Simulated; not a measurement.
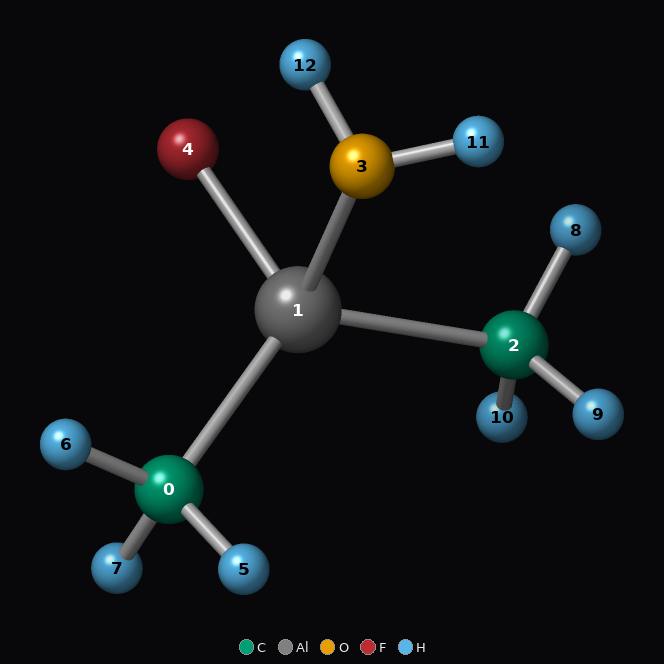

The picture shows the input geometry. Atoms are numbered from 0, in the order of the input.

Input file:

```yaml
crystal:
  periodic: [false, false, false]
  atoms:
    - {symbol: C, position_ang: [-1.725929, 0.218294, -0.875590]}
    - {symbol: Al, position_ang: [0.165670, 0.181650, -0.398764]}
    - {symbol: C, position_ang: [1.054974, -1.439487, 0.255733]}
    - {symbol: O, position_ang: [0.331169, 1.378405, 1.224386]}
    - {symbol: F, position_ang: [1.151600, 1.267846, -1.239799]}
    - {symbol: H, position_ang: [-2.350230, -0.255330, -0.110886]}
    - {symbol: H, position_ang: [-2.095292, 1.238585, -1.016636]}
    - {symbol: H, position_ang: [-1.911248, -0.319396, -1.811372]}
    - {symbol: H, position_ang: [2.086977, -1.263742, 0.578126]}
    - {symbol: H, position_ang: [0.518785, -1.902280, 1.092271]}
    - {symbol: H, position_ang: [1.103463, -2.200431, -0.530498]}
    - {symbol: H, position_ang: [0.798461, 0.970075, 1.961253]}
    - {symbol: H, position_ang: [0.891900, 2.091113, 0.886575]}
basis:
  gaussian: {orbitals: def2-SVP}
hamiltonian: {xc: {name: BLYP}, dispersion: d4}
md: {timestep: 1 fs, n_steps: 50, ensemble: nvt_langevin, temperature: 1000, initial_velocities: maxwell_boltzmann, friction: 0.01, seed: 645}
```

It was started with:

```sh
dft run in.yaml --threads 4 --pin off --events-out ev --progress --plain --max-ram 10444MiB
```

Result (its end):

```
mean field -13558.14223877 eV, -498.2525372359 hartree, gradient 2.6e-5 eV, S^2 0.000000; 1 other end points of the search recorded, 0 dependent functions left out
the calculation of the forces begins
reference -13558.14258611 eV, -498.2525500005 hartree; 25, 25 occupied and 89, 89 virtual orbitals, 1264 factors
md step    50: t =    50.00 fs  T =   591.0 K  F+E_penalty+E_count = -13558.59992672 eV  E_kin = 0.993096 eV  (29 SCF iters, 5 dispersion substeps)
Total energy: -13558.60027406 eV, -498.2693697223 hartree
Atom 0 at    -1.928592     0.127105    -0.664254 Å, force     1.347414    -0.777235    -0.292598 eV/Å
Atom 1 at     0.013393     0.252803    -0.305256 Å, force     0.141898     0.793315    -0.758925 eV/Å
Atom 2 at     0.966174    -1.311198     0.380006 Å, force     0.246504     0.287481    -1.161282 eV/Å
Atom 3 at     0.377540     1.455484     1.552354 Å, force    -0.717336    -1.261267    -0.181904 eV/Å
Atom 4 at     0.987696     1.211613    -1.348109 Å, force    -0.161804     0.104860     0.346923 eV/Å
Atom 5 at    -2.085103    -0.654523     0.112671 Å, force    -0.736412    -0.078684    -0.194980 eV/Å
Atom 6 at    -2.572998     0.999135    -0.500996 Å, force    -0.294578     0.056906    -0.236485 eV/Å
Atom 7 at    -1.966397    -0.361213    -1.706281 Å, force    -0.378413     0.618055     1.077079 eV/Å
Atom 8 at     2.081641    -1.089952     0.130672 Å, force    -1.418714    -1.065432     0.200834 eV/Å
Atom 9 at     0.810734    -1.053370     1.429694 Å, force     0.057773    -0.789273     0.921574 eV/Å
Atom 10 at     0.421441    -2.280430     0.045025 Å, force     1.336654     1.029570     0.644094 eV/Å
Atom 11 at     0.898712     0.904025     2.173971 Å, force    -0.053289     0.011099    -0.034344 eV/Å
Atom 12 at     0.903999     2.242876     1.426192 Å, force     0.630302     1.070605    -0.329986 eV/Å
Dipole moment:     0.194575     0.271632     0.867092 e Å
```

The run converged.

Run time: the calculation behind this (13 atoms in its input) needed 60 s of wall time on 4 threads of Arm Neoverse V1. The host was shared, so the time is rough. The program was a development build.
